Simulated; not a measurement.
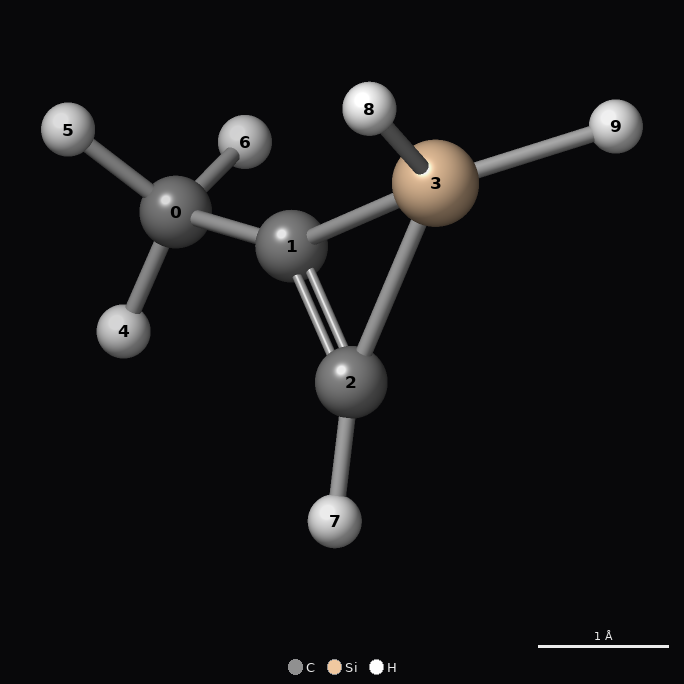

Starting geometry of the run. Atoms are numbered from 0, in the order of the input.

Input file:

```yaml
crystal:
  periodic: [false, false, false]
  atoms:
    - {symbol: C, position_ang: [-0.807644, 0.812867, -1.077890]}
    - {symbol: C, position_ang: [-0.067402, -0.015070, -0.102777]}
    - {symbol: C, position_ang: [0.143398, -1.307896, 0.138532]}
    - {symbol: Si, position_ang: [1.003298, -0.274353, 1.340087]}
    - {symbol: H, position_ang: [-1.334721, 0.201690, -1.815469]}
    - {symbol: H, position_ang: [-1.534710, 1.447331, -0.563808]}
    - {symbol: H, position_ang: [-0.123703, 1.484960, -1.603193]}
    - {symbol: H, position_ang: [-0.169252, -2.240286, -0.317580]}
    - {symbol: H, position_ang: [0.503698, -0.105137, 2.727654]}
    - {symbol: H, position_ang: [2.470136, -0.055207, 1.277341]}
basis:
  gaussian: {orbitals: def2-SVP}
hamiltonian: {xc: {name: BLYP}, dispersion: d3bj}
md: {timestep: 1 fs, n_steps: 30, ensemble: nvt_langevin, temperature: 700, initial_velocities: maxwell_boltzmann, friction: 0.01, seed: 667}
```

It was started with:

```sh
dft run in.yaml --threads 2 --pin off --events-out ev --progress --plain --max-ram 4352MiB
```

Output (its end):

```
mean field -11077.32572385 eV, -407.0842118705 hartree, gradient 2.8e-5 eV, S^2 0.000000; 1 other end points of the search recorded, 0 dependent functions left out
the calculation of the forces begins
reference -11077.32605076 eV, -407.0842238843 hartree; 19, 19 occupied and 71, 71 virtual orbitals, 1018 factors
md step    30: t =    30.00 fs  T =   497.3 K  F+E_penalty+E_count = -11077.73247358 eV  E_kin = 0.642817 eV  (30 SCF iters, 3 dispersion substeps)
Total energy: -11077.73280049 eV, -407.0991716611 hartree
Atom 0 at    -0.824739     0.733947    -1.198218 Å, force    -0.550778     2.073926     2.395277 eV/Å
Atom 1 at    -0.167202    -0.080727    -0.103306 Å, force     1.229047    -0.979530    -0.108411 eV/Å
Atom 2 at     0.111772    -1.396222     0.215028 Å, force    -0.271079     1.429397    -0.233580 eV/Å
Atom 3 at     1.062739    -0.211114     1.337572 Å, force    -0.736349    -0.511754    -0.641765 eV/Å
Atom 4 at    -1.447219     0.185523    -1.884678 Å, force    -0.655919    -0.560407    -0.547020 eV/Å
Atom 5 at    -1.408152     1.615772    -0.684692 Å, force    -0.004892    -1.560533    -0.457103 eV/Å
Atom 6 at    -0.198552     1.449316    -1.744982 Å, force     1.088374    -0.450335    -0.417046 eV/Å
Atom 7 at    -0.165230    -2.391074    -0.228642 Å, force     0.177869     0.570183     0.328978 eV/Å
Atom 8 at     0.659745     0.014281     2.776936 Å, force    -0.008449    -0.006918    -0.246199 eV/Å
Atom 9 at     2.556635    -0.019459     1.184008 Å, force    -0.267824    -0.004029    -0.073132 eV/Å
Dipole moment:    -0.066238     0.110982    -0.168897 e Å
```

Self-consistency was reached.

Run time: the calculation behind this (10 atoms in its input) took 36 s of wall time on 2 threads of Arm Neoverse V2. The host was shared, and the program was a development build.
